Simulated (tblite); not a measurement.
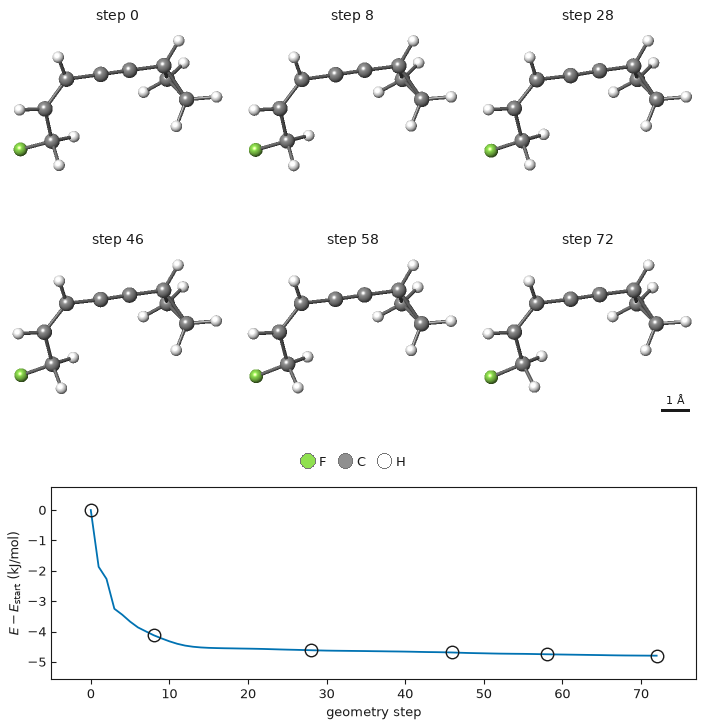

Frames of a relaxation of C8H9F, marked on the history of the run. A ball-and-stick model, seen at a tilt.

Level of theory: tblite 0.8.0, GFN2-xTB geometry optimisation, gas phase. 

Question: What happens along the run?

Answer: The atom that moves furthest after the best rigid fit is an H atom (0.22 Å). By element the largest moves are H 0.22 Å, F 0.16 Å, C 0.06 Å. Among the contacts that change: C–F 1.360 → 1.377 Å, C–H 1.096 → 1.079 Å, C–C 1.420 → 1.407 Å, C–C 1.497 → 1.509 Å. Bond angles that change, for instance: C–C–C 126.1° → 123.7°, C–C–H 118.6° → 120.9°, C–C–H 108.9° → 111.1°. Over 72 geometry steps the energy falls by 4.80 kJ/mol. The run took 0.75 s on 1 thread of Arm Neoverse N1 (shared host). From step 0 to 8: an H atom moves most (0.04 Å), energy −4.12 kJ/mol. From step 8 to 28: an H atom moves most (0.05 Å), energy −0.49 kJ/mol. From step 28 to 46: an H atom moves most (0.06 Å), energy −0.07 kJ/mol. From step 46 to 58: an H atom moves most (0.06 Å), energy −0.06 kJ/mol. From step 58 to 72: an H atom moves most (0.06 Å), energy −0.05 kJ/mol.

| step | E − E(0), kJ/mol |
| --- | --- |
| 0 | 0.00 |
| 1 | -1.87 |
| 2 | -2.27 |
| 3 | -3.25 |
| 4 | -3.45 |
| 5 | -3.67 |
| 6 | -3.86 |
| 7 | -3.99 |
| 8 | -4.12 |
| 9 | -4.23 |
| 10 | -4.32 |
| 13 | -4.50 |
| 17 | -4.55 |
| 20 | -4.56 |
| 23 | -4.58 |
| 26 | -4.60 |
| 30 | -4.63 |
| 33 | -4.64 |
| 36 | -4.65 |
| 39 | -4.66 |
| 43 | -4.68 |
| 46 | -4.69 |
| 49 | -4.71 |
| 52 | -4.73 |
| 56 | -4.74 |
| 59 | -4.75 |
| 62 | -4.77 |
| 65 | -4.78 |
| 69 | -4.79 |
| 72 | -4.80 |
